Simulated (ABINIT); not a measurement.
## Sr (Strontium): phonons by linear response

How does Sr (Strontium) vibrate, and is this structure a minimum?

Method: DFT PBE, scalar-relativistic, plane waves, PseudoDojo norm-conserving pseudopotentials, in ABINIT 10.8.3.

## 1. Set-up

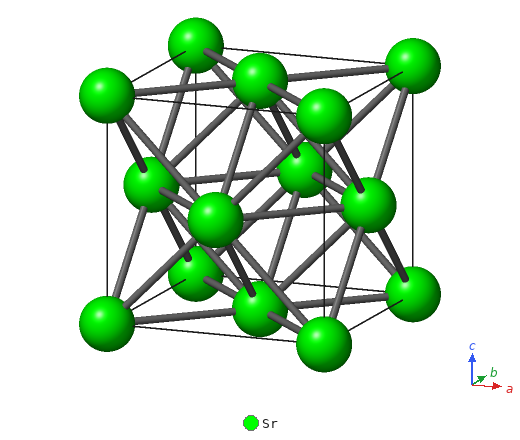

Start, viewed slightly off an axis; strontium green. This picture shows the conventional cell, with its axes. Some periodic images of atoms are drawn too.

## 2. A probe with smearing

A first run with smearing and empty bands tells whether the crystal has a gap, which decides between fixed occupations and smearing later on.

probe.abi reads:

```
# ground state
tolvrs 1.0d-08
prtden 1
prtwf 1

# basis, mesh and filling
ecut 28.0
ngkpt 6 6 6
nshiftk 1
shiftk 0.0 0.0 0.0
istwfk *1
occopt 7
tsmear 0.005
nband 11
nstep 100
diemac 9.0
prtebands 0
prtgsr 0

# cell and atoms
acell 3*1.0 Angstrom
rprim 
    0.0 3.04235 3.04235
    3.04235 0.0 3.04235
    3.04235 3.04235 0.0
ntypat 1
znucl 38
natom 1
typat 1
xred 
    0.0 0.0 0.0
pp_dirpath "./pseudo"
pseudos "Sr.upf"
```

On the command line:

```sh
OMP_NUM_THREADS=1 mpirun -n 8 abinit probe.abi > probe.log
```

Numbers of over 12 decimals in the logs are rounded to 6 here.

probe.abo, the main output file:

```text
[banners, grids, parts of the stress and lines that vanish by symmetry left out]
- input  file    -> probe.abi
- output file    -> probe.abo
- root for input  files -> probei
[...]
Symmetries : space group Fm -3 m (#225); Bravais cF (face-center cubic)
[...]
mpw =        2733          nfft =       64000          nkpt =          16
[...]
== DATASET  1 ==================================================================
[...]
cutoff_energies: {ecut:  28.0, pawecutdg:  -1.0, }
[...]
ETOT  1  -34.224798661256    -3.422E+01 3.126E-02 9.262E-01
 ETOT  2  -34.232766845119    -7.968E-03 3.273E-04 8.012E-02
 ETOT  3  -34.232771065894    -4.221E-06 3.269E-04 2.163E-03
 ETOT  4  -34.232771415110    -3.492E-07 1.634E-04 1.546E-04
 ETOT  5  -34.232771422699    -7.588E-09 2.128E-04 9.182E-06
 ETOT  6  -34.232771423552    -8.539E-10 1.607E-04 4.647E-08
 ETOT  7  -34.232771423558    -5.137E-12 1.579E-04 1.630E-09
 At SCF step    7       vres2   =  1.63E-09 < tolvrs=  1.00E-08 =>converged.
[...]
sigma(1 1)=  1.84591442E-05  sigma(3 2)=  0.00000000E+00
  sigma(2 2)=  1.84591442E-05  sigma(3 1)=  0.00000000E+00
  sigma(3 3)=  1.84591442E-05  sigma(2 1)=  0.00000000E+00
[...]
convergence: {deltae: -5.137E-12, res2:  1.630E-09, residm:  1.579E-04, diffor: null, }
etotal    :  -3.42327714E+01
[...]
sigma(1 1)=  1.84591442E-05  sigma(3 2)=  0.00000000E+00
  sigma(2 2)=  1.84591442E-05  sigma(3 1)=  0.00000000E+00
  sigma(3 3)=  1.84591442E-05  sigma(2 1)=  0.00000000E+00
[...]
- sigma(1 1)=  5.43086772E-01  sigma(3 2)=  0.00000000E+00
- sigma(2 2)=  5.43086772E-01  sigma(3 1)=  0.00000000E+00
- sigma(3 3)=  5.43086772E-01  sigma(2 1)=  0.00000000E+00
[...]
fcart     -0.0000000000E+00 -0.0000000000E+00 -0.0000000000E+00
           strten      1.8459144190E-05  1.8459144190E-05  1.8459144190E-05
================================================================================

[key lines of the parts left out:]
pressure_GPa:  -5.4309E-01
```

The job ended after 3.4 s (8 MPI ranks of Arm Neoverse V1, shared host).

Numbers from this step:

| Item | Value |
| --- | --- |
| volume per atom | 56.32 Å³ |
| pressure | -0.5431 GPa |
| gap on the k-mesh | 0.03701 eV |

A gap of 0.037 eV on this mesh is too small to trust, so smearing is kept; the printed pressure holds the stress of the finite basis too.

## 3. Relaxing the cell and atoms

The harmonic expansion needs vanishing forces, and a free crystal bears no stress, so cell and atoms are brought to rest. Stress is more sensitive to the basis than forces are: the last 3 Ha under the cutoff are smoothed with ecutsm, and the cutoff is raised above that of the later runs.

relax.abi reads:

```
# relaxation
ionmov 2
optcell 2
dilatmx 1.08
ntime 40
tolmxf 1.0d-05
tolvrs 1.0d-14
prtwf 0
prtden 0
chksymtnons 0

# basis, mesh and filling
ecut 35.0
ecutsm 3.0
ngkpt 10 10 10
nshiftk 1
shiftk 0.0 0.0 0.0
istwfk *1
occopt 7
tsmear 0.001
nband 11
nstep 100
diemac 9.0
prtebands 0
prtgsr 0

# cell and atoms
acell 3*1.0 Angstrom
rprim 
    0.0 3.04235 3.04235
    3.04235 0.0 3.04235
    3.04235 3.04235 0.0
ntypat 1
znucl 38
natom 1
typat 1
xred 
    0.0 0.0 0.0
pp_dirpath "./pseudo"
pseudos "Sr.upf"
```

On the command line:

```sh
OMP_NUM_THREADS=1 mpirun -n 8 abinit relax.abi > relax.log
```

relax.abo, the main output file:

```text
[banners, grids, parts of the stress and lines that vanish by symmetry left out]
- input  file    -> relax.abi
- output file    -> relax.abo
- root for input  files -> relaxi
[...]
Symmetries : space group Fm -3 m (#225); Bravais cF (face-center cubic)
[...]
mpw =        4766          nfft =      110592          nkpt =          47
[...]
== DATASET  1 ==================================================================
[...]
cutoff_energies: {ecut:  35.0, pawecutdg:  -1.0, }
[...]
ETOT  1  -34.224932509247    -3.422E+01 4.246E-02 1.634E+00
 ETOT  2  -34.233486304904    -8.554E-03 1.731E-02 7.640E-02
 ETOT  3  -34.233487947503    -1.643E-06 1.002E-03 1.589E-03
 ETOT  4  -34.233488015984    -6.848E-08 9.557E-04 1.406E-04
 ETOT  5  -34.233488021865    -5.881E-09 9.170E-04 2.039E-06
[...]
At SCF step   10       vres2   =  1.48E-16 < tolvrs=  1.00E-14 =>converged.
[...]
sigma(1 1)=  1.12890737E-05  sigma(3 2)=  0.00000000E+00
  sigma(2 2)=  1.12890737E-05  sigma(3 1)=  0.00000000E+00
  sigma(3 3)=  1.12890737E-05  sigma(2 1)=  0.00000000E+00
[...]
convergence: {deltae: -9.948E-13, res2:  1.485E-16, residm:  6.933E-05, diffor: null, }
etotal    :  -3.42334880E+01
[...]
ETOT  1  -34.233490276650    -3.423E+01 1.211E-02 3.777E-02
[...]
At SCF step    9       vres2   =  5.63E-17 < tolvrs=  1.00E-14 =>converged.
[...]
sigma(1 1)=  1.09560778E-05  sigma(3 2)=  0.00000000E+00
  sigma(2 2)=  1.09560778E-05  sigma(3 1)=  0.00000000E+00
  sigma(3 3)=  1.09560778E-05  sigma(2 1)=  0.00000000E+00
[...]
convergence: {deltae: -7.319E-13, res2:  5.630E-17, residm:  1.173E-05, diffor: null, }
etotal    :  -3.42334923E+01
[...]
ETOT  1  -34.231598683451    -3.423E+01 5.381E+00 3.702E+01
[...]
At SCF step   10       vres2   =  2.22E-16 < tolvrs=  1.00E-14 =>converged.
[...]
sigma(1 1)= -5.84637221E-07  sigma(3 2)=  0.00000000E+00
  sigma(2 2)= -5.84637221E-07  sigma(3 1)=  0.00000000E+00
  sigma(3 3)= -5.84637221E-07  sigma(2 1)=  0.00000000E+00
[...]
convergence: {deltae: -2.700E-13, res2:  2.220E-16, residm:  6.142E-07, diffor: null, }
etotal    :  -3.42335573E+01
[...]
ETOT  1  -34.233552538090    -3.423E+01 2.349E-07 9.261E-02
[...]
ETOT  8  -34.233557468899     2.245E-12 5.279E-07 2.299E-14
 ETOT  9  -34.233557468901    -2.657E-12 1.540E-07 9.901E-17
 At SCF step    9       vres2   =  9.90E-17 < tolvrs=  1.00E-14 =>converged.
[...]
sigma(1 1)=  2.17531793E-08  sigma(3 2)=  0.00000000E+00
  sigma(2 2)=  2.17531793E-08  sigma(3 1)=  0.00000000E+00
  sigma(3 3)=  2.17531793E-08  sigma(2 1)=  0.00000000E+00
[...]
convergence: {deltae: -2.657E-12, res2:  9.901E-17, residm:  1.540E-07, diffor: null, }
etotal    :  -3.42335575E+01
[...]
At Broyd/MD step   4, gradients are converged :
[...]
sigma(1 1)=  2.17531793E-08  sigma(3 2)=  0.00000000E+00
  sigma(2 2)=  2.17531793E-08  sigma(3 1)=  0.00000000E+00
  sigma(3 3)=  2.17531793E-08  sigma(2 1)=  0.00000000E+00
[...]
- sigma(1 1)=  6.40000631E-04  sigma(3 2)=  0.00000000E+00
- sigma(2 2)=  6.40000631E-04  sigma(3 1)=  0.00000000E+00
- sigma(3 3)=  6.40000631E-04  sigma(2 1)=  0.00000000E+00
[...]
fcart     -0.0000000000E+00 -0.0000000000E+00 -0.0000000000E+00
           strten      2.1753179305E-08  2.1753179306E-08  2.1753179306E-08
================================================================================

[key lines of the parts left out:]
pressure_GPa:  -6.4000E-04
Total energy (etotal) [Ha]= -3.42335574689013E+01
```

Run time: 38 s. Hardware: 8 MPI ranks; 5 min of CPU time.

Step by step:

```tsv
step	energy less that of the first step (eV)	largest force (eV/Å)	volume (Å³)
1	0.0000	0.0000	56.32
2	-0.0001	0.0000	56.26
3	-0.0019	0.0000	54.46
4	-0.0019	0.0000	54.55
```

```tsv
conventional cell, symmetrised	before	after	change
a (Å)	6.085	6.020	-1.1 %
b (Å)	6.085	6.020	-1.1 %
c (Å)	6.085	6.020	-1.1 %
volume (Å³/atom)	56.32	54.55	-3.1 %
```

Final coordinates:

```xyz
1
Lattice="0.0000 3.0102 3.0102 3.0102 0.0000 3.0102 3.0102 3.0102 0.0000" Properties=species:S:1:pos:R:3 pbc="T T T"
Sr    0.0000    0.0000    0.0000
```

This step gave:

```
volume per atom   : 54.55 Å³
pressure          : -6.40e-4 GPa
gap on the k-mesh : 0 eV
```

The volume changes by -3.1 % in this run and stands -3.1 % from the first cell.

## 4. Ground state

First-order wavefunctions inherit every error of the ground state, hence the very tight tolvrs. Smearing stays on, as the first look found no gap above 0.3 eV.

gs.abi reads:

```
# ground state
tolvrs 1.0d-16
prtden 1
prtwf 1

# basis, mesh and filling
ecut 28.0
ngkpt 12 12 12
nshiftk 1
shiftk 0.0 0.0 0.0
istwfk *1
occopt 7
tsmear 0.001
nband 11
nstep 100
diemac 9.0
prtebands 0
prtgsr 0

# cell and atoms
acell 3*1.0 Angstrom
rprim 
    0.0 3.010158422 3.010158422
    3.010158422 0.0 3.010158422
    3.010158422 3.010158422 0.0
ntypat 1
znucl 38
natom 1
typat 1
xred 
    0.0 0.0 0.0
pp_dirpath "./pseudo"
pseudos "Sr.upf"
```

On the command line:

```sh
OMP_NUM_THREADS=1 mpirun -n 8 abinit gs.abi > gs.log
```

gs.abo, the main output file:

```text
[banners, grids, parts of the stress and lines that vanish by symmetry left out]
- input  file    -> gs.abi
- output file    -> gs.abo
- root for input  files -> gsi
[...]
Symmetries : space group Fm -3 m (#225); Bravais cF (face-center cubic)
[...]
mpw =        2661          nfft =       64000          nkpt =          72
[...]
== DATASET  1 ==================================================================
[...]
cutoff_energies: {ecut:  28.0, pawecutdg:  -1.0, }
[...]
ETOT  1  -34.225726996177    -3.423E+01 5.413E-02 8.953E-01
 ETOT  2  -34.233274122436    -7.547E-03 4.220E-03 5.035E-02
 ETOT  3  -34.233276647121    -2.525E-06 5.785E-03 1.346E-03
 ETOT  4  -34.233276809260    -1.621E-07 9.192E-04 1.126E-04
 ETOT  5  -34.233276815449    -6.189E-09 4.243E-04 3.275E-06
[...]
ETOT  9  -34.233276815746    -3.261E-12 3.181E-05 3.364E-14
 ETOT 10  -34.233276815744     2.800E-12 3.052E-05 9.799E-17
 At SCF step   10       vres2   =  9.80E-17 < tolvrs=  1.00E-16 =>converged.
[...]
sigma(1 1)=  1.00758794E-05  sigma(3 2)=  0.00000000E+00
  sigma(2 2)=  1.00758794E-05  sigma(3 1)=  0.00000000E+00
  sigma(3 3)=  1.00758794E-05  sigma(2 1)=  0.00000000E+00
[...]
convergence: {deltae:  2.800E-12, res2:  9.799E-17, residm:  3.052E-05, diffor: null, }
etotal    :  -3.42332768E+01
[...]
sigma(1 1)=  1.00758794E-05  sigma(3 2)=  0.00000000E+00
  sigma(2 2)=  1.00758794E-05  sigma(3 1)=  0.00000000E+00
  sigma(3 3)=  1.00758794E-05  sigma(2 1)=  0.00000000E+00
[...]
- sigma(1 1)=  2.96442608E-01  sigma(3 2)=  0.00000000E+00
- sigma(2 2)=  2.96442608E-01  sigma(3 1)=  0.00000000E+00
- sigma(3 3)=  2.96442608E-01  sigma(2 1)=  0.00000000E+00
[...]
fcart     -0.0000000000E+00 -0.0000000000E+00 -0.0000000000E+00
           strten      1.0075879432E-05  1.0075879432E-05  1.0075879432E-05
================================================================================

[key lines of the parts left out:]
pressure_GPa:  -2.9644E-01
```

Wall time 10 s (8 MPI ranks).

Numbers from this step:

```
pressure : -0.2964 GPa
```

The cell stands at -0.30 GPa: the relaxation ran with a smoothed and higher cutoff and on another k mesh.

(Part 1 of 3 ends here.)

[Host names and launcher messages were left out of these logs when they were recorded.]

[Logs are printed without paths, hosts, clocks, repeated set-up lines and the standing remarks that a program may print on its own settings, such as how far it seeks lower states.]

[Hosts, paths, dates, database ids (printed as entryN), source tags and the programs' standing remarks are cut or masked in the printed files.]
